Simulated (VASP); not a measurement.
# A vacancy on the Ca site in Ca

Wanted: what a vacancy on the Ca site costs in Ca and how the lattice relaxes round it.

Main program and level: VASP 6.6.1; PBEsol; plane waves and PAW (Ca_pv).

### Step 1. The host crystal

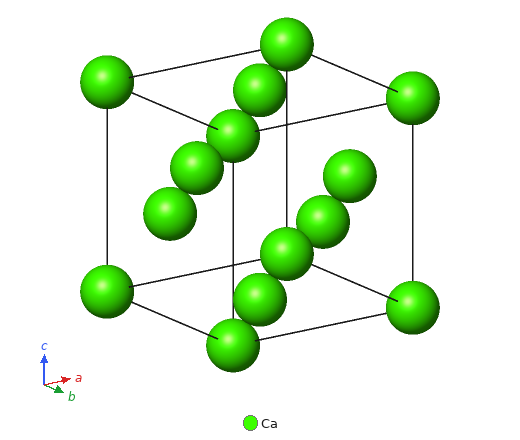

Start, viewed from a free direction; calcium green. This picture shows the conventional cell, with its axes. Some periodic images of atoms are drawn too.

Structure file:

```
Ca
1.0
     0.00000    2.79000    2.79000
     2.79000    0.00000    2.79000
     2.79000    2.79000    0.00000
Ca
1
Direct
  0.00000 0.00000 0.00000
```

### Step 2. Relaxing the host crystal

The later steps need the crystal at this functional's own lattice; a raised cutoff keeps the stress reliable while the cell changes.

Contents of INCAR:

```
SYSTEM = Ca
PREC = Accurate
ENCUT = 350
EDIFF = 1E-06
NELM = 120
ISMEAR = 1
SIGMA = 0.15
LREAL = .FALSE.
ALGO = Normal
GGA = PS
NBANDS = 10
LORBIT = 11
LWAVE = .FALSE.
LCHARG = .FALSE.
KPAR = 8
IBRION = 2
NSW = 40
ISIF = 3
EDIFFG = -0.02
POTIM = 0.4
```

Contents of POSCAR:

```
Ca
1.0
    0.0000000000      2.7900000000      2.7900000000
    2.7900000000      0.0000000000      2.7900000000
    2.7900000000      2.7900000000      0.0000000000
Ca
1
Direct
    0.0000000000      0.0000000000      0.0000000000
```

Contents of KPOINTS:

```
Automatic mesh
0
Gamma
10 10 10
0 0 0
```

Potentials, in the order of the species: Ca_pv (PBE family, release 64).

Started as:

```console
$ mpirun -np 8 vasp_std
```

Log:

```text
[banner, memory and clock lines left out]
running    8 mpi-ranks, on    1 nodes
 distrk:  each k-point on    1 cores,    8 groups
 distr:  one band on    1 cores,    1 groups

 POSCAR found type information on POSCAR Ca
 POSCAR found :  1 types and       1 ions
|                                                                             |
|           W    W    AA    RRRRR   N    N  II  N    N   GGGG   !!!           |
|           W    W   A  A   R    R  NN   N  II  NN   N  G    G  !!!           |
|           W    W  A    A  R    R  N N  N  II  N N  N  G       !!!           |
|           W WW W  AAAAAA  RRRRR   N  N N  II  N  N N  G  GGG   !            |
|           WW  WW  A    A  R   R   N   NN  II  N   NN  G    G                |
|           W    W  A    A  R    R  N    N  II  N    N   GGGG   !!!           |
|                                                                             |
|     For optimal performance we recommend to set                             |
|       NCORE = 2 up to number-of-cores-per-socket                            |
|     NCORE specifies how many cores store one orbital (NPAR=cpu/NCORE).      |
|     This setting can greatly improve the performance of VASP for DFT.       |
|     The default, NCORE=1 might be grossly inefficient on modern             |
|     multi-core architectures or massively parallel machines. Do your        |
|     Unfortunately you need to use the default for GW and RPA                |
|     calculations (for HF NCORE is supported but not extensively tested      |
|     yet).                                                                   |
|                                                                             |

|                                                                             |
|               ----> ADVICE to this user running VASP <----                  |
|                                                                             |
|     You enforced a specific xc type in the INCAR file but a different       |
|     [... a line on the potential file left out ...]
|     I HOPE YOU KNOW WHAT YOU ARE DOING!                                     |
|                                                                             |

 LDA part: xc-table for (Slater+PW92), standard interpolation
 POSCAR, INCAR and KPOINTS ok, starting setup
 FFT: planning ... GRIDC
 FFT: planning ... GRID_SOFT
 FFT: planning ... GRID
 WAVECAR not read
 entering main loop
       N       E                     dE             d eps       ncg     rms          rms(c)
DAV:   1     0.299950227801E+02    0.29995E+02   -0.29683E+03   970   0.760E+02
DAV:   2    -0.278522275340E+00   -0.30274E+02   -0.30010E+02   962   0.162E+02
DAV:   3    -0.205896583956E+01   -0.17804E+01   -0.17718E+01  1106   0.391E+01
DAV:   4    -0.210268320509E+01   -0.43717E-01   -0.43688E-01  1328   0.629E+00
DAV:   5    -0.210385517214E+01   -0.11720E-02   -0.11718E-02  1442   0.870E-01    0.673E-01
DAV:   6    -0.210991465836E+01   -0.60595E-02   -0.29520E-03  1238   0.900E-01    0.401E-01
DAV:   7    -0.211353982176E+01   -0.36252E-02   -0.41400E-03  1084   0.104E+00    0.355E-02
DAV:   8    -0.211349300047E+01    0.46821E-04   -0.21583E-04  1098   0.231E-01    0.695E-03
DAV:   9    -0.211349821730E+01   -0.52168E-05   -0.72066E-06  1434   0.219E-02    0.314E-03
DAV:  10    -0.211349992019E+01   -0.17029E-05   -0.73543E-07  1086   0.144E-02    0.894E-04
DAV:  11    -0.211350008812E+01   -0.16793E-06   -0.19391E-08   644   0.126E-03
   1 F= -.21135001E+01 E0= -.21134193E+01  d E =-.211350E+01
 curvature:   0.00 expect dE= 0.000E+00 dE for cont linesearch  0.000E+00
 trial: gam= 0.00000 g(F)=  0.000E+00 g(S)=  0.107E-01 ort = 0.000E+00 (trialstep = 0.100E+01)
 search vector abs. value=  0.107E-01
 bond charge predicted
       N       E                     dE             d eps       ncg     rms          rms(c)
DAV:   1    -0.216363878311E+01   -0.50139E-01   -0.13579E+00   994   0.212E+01    0.105E+00
DAV:   2    -0.213159984954E+01    0.32039E-01   -0.44268E-02  1034   0.364E+00    0.521E-01
DAV:   3    -0.212173515025E+01    0.98647E-02   -0.26907E-02  1180   0.283E+00    0.448E-02
DAV:   4    -0.212158712102E+01    0.14803E-03   -0.57247E-04  1094   0.374E-01    0.221E-02
DAV:   5    -0.212158898084E+01   -0.18598E-05   -0.37771E-05  1476   0.507E-02    0.101E-02
DAV:   6    -0.212158909853E+01   -0.11769E-06   -0.75429E-07   920   0.672E-03
   2 F= -.21215891E+01 E0= -.21213970E+01  d E =-.808901E-02
[...]
3 F= -.21239039E+01 E0= -.21236069E+01  d E =-.104038E-01
 curvature:  -0.89 expect dE=-0.127E-03 dE for cont linesearch -0.127E-03
 ZBRENT: extrapolating
 opt :   1.8939  next Energy=    -2.124037 (dE=-0.105E-01)
 bond charge predicted
       N       E                     dE             d eps       ncg     rms          rms(c)
DAV:   1    -0.212609170005E+01   -0.21877E-02   -0.67000E-02   988   0.485E+00    0.229E-01
DAV:   2    -0.212454187596E+01    0.15498E-02   -0.21800E-03  1018   0.810E-01    0.113E-01
DAV:   3    -0.212408011582E+01    0.46176E-03   -0.12439E-03  1136   0.605E-01    0.104E-02
DAV:   4    -0.212407567186E+01    0.44440E-05   -0.35057E-05  1086   0.928E-02    0.358E-03
DAV:   5    -0.212407548117E+01    0.19069E-06   -0.21841E-06  1414   0.205E-02
   4 F= -.21240755E+01 E0= -.21237408E+01  d E =-.105754E-01
 curvature:  -0.94 expect dE=-0.289E-05 dE for cont linesearch -0.289E-05
 trial: gam=-0.01673 g(F)=  0.117E-64 g(S)=  0.309E-05 ort = 0.182E-03 (trialstep = 0.118E+01)
 search vector abs. value=  0.996E-09
 reached required accuracy - stopping structural energy minimisation
```

Run time: 7.6 s. Hardware: 8 MPI ranks of AMD EPYC 7R43, shared host; peak memory 0.95 GiB.

Lines that name or quote the potential files are left out of all logs, and their timing lines are given in words.

From OUTCAR (step 2):

```text
ion  position               nearest neighbor table
   1  0.000  0.000  0.000-

  LATTYP: Found a face centered cubic cell.
 ALAT       =     5.5800000000

 Subroutine GETGRP returns: Found 48 space group operations
 (whereof 48 operations were pure point group operations)

The static configuration has the point symmetry O_h .

 Found     47 irreducible k-points:

   k-points           NKPTS =     47   k-points in BZ     NKDIM =     47   number of bands    NBANDS=     10

   dimension x,y,z NGX =    24 NGY =   24 NGZ =   24
   dimension x,y,z NGXF=    48 NGYF=   48 NGZF=   48

   ENCUT  =  350.0 eV  25.72 Ry    5.07 a.u.   6.02  6.02  6.02*2*pi/ulx,y,z

   NELECT =       8.0000    total number of electrons

 k-points in reciprocal lattice and weights: Automatic mesh
   0.00000000  0.00000000  0.00000000       0.001
   0.10000000  0.00000000  0.00000000       0.008
   0.20000000  0.00000000  0.00000000       0.008
   0.30000000  0.00000000  0.00000000       0.008
   0.40000000  0.00000000  0.00000000       0.008
   0.50000000  0.00000000  0.00000000       0.004
   0.10000000  0.10000000  0.00000000       0.006
   0.20000000  0.10000000  0.00000000       0.024
   0.30000000  0.10000000  0.00000000       0.024
[...]
-0.30000000  0.40000000  0.20000000       0.024
  -0.30000000  0.50000000  0.20000000       0.012

 average (electrostatic) potential at core
       1 -49.3608

 E-fermi :   2.3223

 k-point     1 :       0.0000    0.0000    0.0000
  band No.  band energies     occupation
      1     -20.4213      2.00000
      2     -20.4213      2.00000
      3     -20.4213      2.00000
      4      -1.8090      2.00000
      5       4.6835     -0.00000
      6       4.6835     -0.00000
      7       4.6835     -0.00000
      8       5.8155      0.00000
      9       5.8155      0.00000
    ...

 k-point     2 :       0.1000    0.0000    0.0000
  band No.  band energies     occupation
      1     -20.4372      2.00000
      2     -20.4235      2.00000
      3     -20.4235      2.00000
      4      -1.6329      2.00000
      5       4.4937     -0.00000
      6       4.7491     -0.00000
      7       4.7491     -0.00000
      8       5.7595      0.00000
      9       5.7595      0.00000
    ...

 k-point     3 :       0.2000    0.0000    0.0000
  band No.  band energies     occupation
      1     -20.4784      2.00000
      2     -20.4291      2.00000
      3     -20.4291      2.00000
      4      -1.1228      2.00000
      5       4.0227     -0.00000
      6       4.8422     -0.00000
      7       4.8422     -0.00000
      8       5.7339      0.00000
      9       5.7339      0.00000
    ...

  Total       -0.0051694     -0.0051694     -0.0051694      0.0000000      0.0000000      0.0000000
  in kB       -0.2039693     -0.2039693     -0.2039693      0.0000000      0.0000000      0.0000000
  external PRESSURE =      -0.2039693 kB  Pullay stress =       0.0000000 kB

  energy-cutoff  :      350.00
  volume of cell :       40.61
      direct lattice vectors                 reciprocal lattice vectors
    -0.000000000  2.728047015  2.728047015    -0.183281299  0.183281299  0.183281299
     2.728047015 -0.000000000  2.728047015     0.183281299 -0.183281299  0.183281299
     2.728047015  2.728047015  0.000000000     0.183281299  0.183281299 -0.183281299

 POSITION                                       TOTAL-FORCE (eV/Angst)
 -----------------------------------------------------------------------------------
      0.00000      0.00000      0.00000         0.000000      0.000000      0.000000
 -----------------------------------------------------------------------------------
    total drift:                               -0.000000     -0.000000     -0.000000

  FREE ENERGIE OF THE ION-ELECTRON SYSTEM (eV)
  ---------------------------------------------------
  free  energy   TOTEN  =        -2.1240754812 eV

  energy  without entropy=       -2.1230712972  energy(sigma->0) =       -2.12374075

 reached required accuracy - stopping structural energy minimisation

 total charge
# of ion       s       p       d       tot
------------------------------------------
    1        0.324   6.117   0.264   6.705

[... 3 further parts left out ...]
```

CONTCAR:

```
Ca
   1.00000000000000
    -0.0000000000000000    2.7280470149719074    2.7280470149719074
     2.7280470149719074   -0.0000000000000000    2.7280470149719074
     2.7280470149719074    2.7280470149719074    0.0000000000000000
  Ca
     1
Direct
     0.0000000000000000    0.0000000000000000    0.0000000000000000
```

The k-mesh is coarse for a metal. The PAW data sets were made with PBE, which is usual practice but a small mismatch for other functionals. The run keeps the 48 symmetry operations of its start, so it cannot find a distortion of lower symmetry.

The steps of the relaxation:

```csv
step,energy less that of the first step (eV),largest force (eV/Å),pressure (GPa),volume (Å³)
1,0.0000,0.0000,-1.12,43.44
2,-0.0081,0.0000,-0.55,41.93
3,-0.0104,0.0000,-0.14,40.92
4,-0.0106,0.0000,-0.02,40.61
```

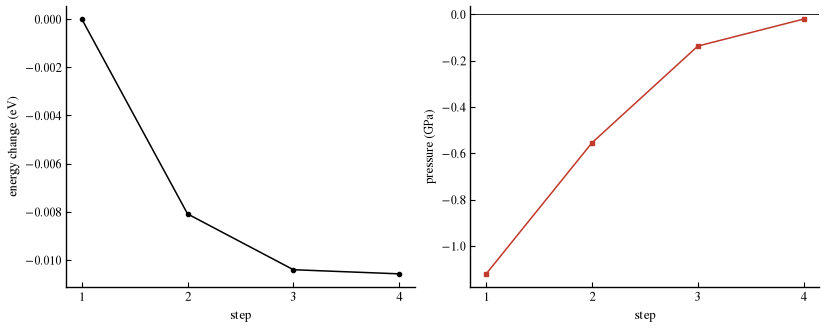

Energy and pressure along the relaxation.

```
conventional cell, symmetrised  before  after  change
                         a (Å)   5.580  5.456  -2.2 %
                         b (Å)   5.580  5.456  -2.2 %
                         c (Å)   5.580  5.456  -2.2 %
              volume (Å³/atom)   43.44  40.61  -6.5 %
```

The relaxed structure:

```
Ca
1.0
     0.00000    2.72805    2.72805
     2.72805    0.00000    2.72805
     2.72805    2.72805    0.00000
Ca
1
Cartesian
  0.0000 0.0000 0.0000
```

This step gave:

- electronic cycles: 28
- electrons: 8
- free energy (TOTEN): -2.124 eV
- energy at zero smearing: -2.124 eV
- Fermi energy: 2.322 eV
- metallic: yes

The run ended after 4 ionic steps, 0.011 eV below its first step, once forces and stress met EDIFFG = -0.02.

### Step 3. Relax the host again, on a new basis

The volume changed by more than 5 %, so the plane waves of the start no longer fit; a second relaxation removes that error.

Edit INCAR of step 2 so:

```diff
@@ -16,3 +16,3 @@
 IBRION = 2
-NSW = 40
+NSW = 30
 ISIF = 3
```

Contents of POSCAR:

```
Ca
1.0
    0.0000000000      2.7280470150      2.7280470150
    2.7280470150      0.0000000000      2.7280470150
    2.7280470150      2.7280470150      0.0000000000
Ca
1
Direct
    0.0000000000      0.0000000000      0.0000000000
```

KPOINTS is that of step 2.

Started as:

```console
$ mpirun -np 8 vasp_std
```

Log:

```text
[banner, memory and clock lines left out]
running    8 mpi-ranks, on    1 nodes
 distrk:  each k-point on    1 cores,    8 groups
 distr:  one band on    1 cores,    1 groups

 POSCAR found type information on POSCAR Ca
 POSCAR found :  1 types and       1 ions
 [... a notice as in an earlier step ...]

 [... a notice as in an earlier step ...]

 LDA part: xc-table for (Slater+PW92), standard interpolation
 POSCAR, INCAR and KPOINTS ok, starting setup
 FFT: planning ... GRIDC
 FFT: planning ... GRID_SOFT
 FFT: planning ... GRID
 WAVECAR not read
 entering main loop
       N       E                     dE             d eps       ncg     rms          rms(c)
DAV:   1     0.324850494434E+02    0.32485E+02   -0.28569E+03   962   0.795E+02
DAV:   2    -0.941081529951E-01   -0.32579E+02   -0.32323E+02   948   0.172E+02
DAV:   3    -0.206991287313E+01   -0.19758E+01   -0.19693E+01  1072   0.419E+01
DAV:   4    -0.211416000112E+01   -0.44247E-01   -0.44225E-01  1404   0.639E+00
DAV:   5    -0.211515597345E+01   -0.99597E-03   -0.99568E-03  1372   0.667E-01    0.687E-01
DAV:   6    -0.212062734451E+01   -0.54714E-02   -0.36475E-03  1184   0.105E+00    0.406E-01
DAV:   7    -0.212403860291E+01   -0.34113E-02   -0.48666E-03  1108   0.119E+00    0.388E-02
DAV:   8    -0.212396773249E+01    0.70870E-04   -0.24859E-04  1188   0.254E-01    0.746E-03
DAV:   9    -0.212397271787E+01   -0.49854E-05   -0.64860E-06  1498   0.217E-02    0.335E-03
DAV:  10    -0.212397491593E+01   -0.21981E-05   -0.77192E-07  1134   0.145E-02    0.482E-04
DAV:  11    -0.212397490609E+01    0.98426E-08   -0.16640E-08   652   0.125E-03
   1 F= -.21239749E+01 E0= -.21236405E+01  d E =-.212397E+01
 curvature:   0.00 expect dE= 0.000E+00 dE for cont linesearch  0.000E+00
 trial: gam= 0.00000 g(F)=  0.938E-64 g(S)=  0.158E-05 ort = 0.000E+00 (trialstep = 0.100E+01)
 search vector abs. value=  0.158E-05
 reached required accuracy - stopping structural energy minimisation
```

It took 3.6 s on 8 MPI ranks; peak memory 0.88 GiB; 20 s of CPU time.

Parts of OUTCAR (step 3):

```text
  LATTYP: Found a face centered cubic cell.
 ALAT       =     5.4560940300

The static configuration has the point symmetry O_h .

 Found     47 irreducible k-points:

   ENCUT  =  350.0 eV  25.72 Ry    5.07 a.u.   5.89  5.89  5.89*2*pi/ulx,y,z

   NELECT =       8.0000    total number of electrons

 E-fermi :   2.3224

 k-point     1 :       0.0000    0.0000    0.0000
  band No.  band energies     occupation
      1     -20.4208      2.00000
      2     -20.4208      2.00000
      3     -20.4208      2.00000
      4      -1.8089      2.00000
      5       4.6838     -0.00000
      6       4.6838     -0.00000
      7       4.6838     -0.00000
      8       5.8158      0.00000
      9       5.8158      0.00000
    ...

 k-point     2 :       0.1000    0.0000    0.0000
  band No.  band energies     occupation
      1     -20.4367      2.00000
      2     -20.4229      2.00000
      3     -20.4229      2.00000
      4      -1.6328      2.00000
      5       4.4940     -0.00000
      6       4.7494     -0.00000
      7       4.7494     -0.00000
      8       5.7598      0.00000
      9       5.7598      0.00000
    ...

  Total       -0.0036895     -0.0036895     -0.0036895     -0.0000000      0.0000000     -0.0000000
  in kB       -0.1455779     -0.1455779     -0.1455779     -0.0000000      0.0000000     -0.0000000
  external PRESSURE =      -0.1455779 kB  Pullay stress =       0.0000000 kB

  energy-cutoff  :      350.00
  volume of cell :       40.61
      direct lattice vectors                 reciprocal lattice vectors
     0.000000000  2.728047015  2.728047015    -0.183281299  0.183281299  0.183281299
     2.728047015  0.000000000  2.728047015     0.183281299 -0.183281299  0.183281299
     2.728047015  2.728047015  0.000000000     0.183281299  0.183281299 -0.183281299

 POSITION                                       TOTAL-FORCE (eV/Angst)
 -----------------------------------------------------------------------------------
      0.00000      0.00000      0.00000         0.000000      0.000000     -0.000000
 -----------------------------------------------------------------------------------
    total drift:                               -0.000000      0.000000     -0.000000

  FREE ENERGIE OF THE ION-ELECTRON SYSTEM (eV)
  ---------------------------------------------------
  free  energy   TOTEN  =        -2.1239749061 eV

  energy  without entropy=       -2.1229716341  energy(sigma->0) =       -2.12364048

[... 7 parts as in an earlier step ...]

[... 5 further parts left out ...]
```

CONTCAR:

```
Ca
   1.00000000000000
     0.0000000000000000    2.7280470150000000    2.7280470150000000
     2.7280470150000000    0.0000000000000000    2.7280470150000000
     2.7280470150000000    2.7280470150000000    0.0000000000000000
  Ca
     1
Direct
     0.0000000000000000    0.0000000000000000    0.0000000000000000
```

Little changed from the start: no atom moved by 0.005 Å and no cell edge by 0.1 %.

This step gave:

```yaml
electronic_cycles: 11
```

The start already met the threshold, so nothing moved.

[end of part 1 of 3]

[Lines on the potential files, build, host, timing and source positions are cut from VASP's logs without a mark.]

[Logs are printed without paths, hosts, clocks, repeated set-up lines and the standing remarks that a program may print on its own settings, such as how far it seeks lower states.]

[Hosts, paths, dates, database ids (printed as entryN), source tags and the programs' standing remarks are cut or masked in the printed files.]

[Runs that stopped without an error message from VASP are left out.]

[In band tables of VASP the shares of atoms and orbitals are scaled to a sum of 1 inside the atoms' spheres.]
